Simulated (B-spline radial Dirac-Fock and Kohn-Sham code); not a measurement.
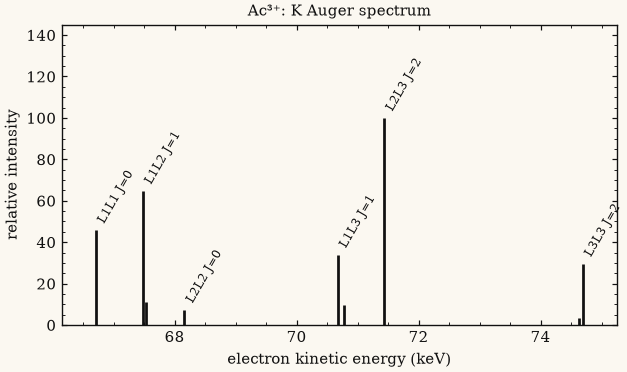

Figure. The Auger multiplet of a K hole with both final holes in L123, lines labelled by the leading pair of holes and J, as sticks. Kinetic energies count from the vacuum level; very weak lines are left out. Lines are named by their largest jj component, which in light atoms can differ from the customary names. System: Ac³⁺ ([Rn]). Level of theory: Dirac–Fock ΔSCF energies in intermediate coupling of the two holes, Coulomb rates, valence shells as spectators; calculated with a radial B-spline solver. The Auger rates hold no Breit term, so K-L1L2 is up to 30 % low in heavy atoms.

Describe what the figure shows.

The strongest line is K-L2L3 J=2 at 71.435 keV (33 % of the multiplet), followed by K-L1L2 J=1 at 67.479 keV (21 %), K-L1L1 J=0 at 66.707 keV (15 %), K-L1L3 J=1 at 70.672 keV (11 %). The lines shown span 66.71 keV to 74.69 keV.
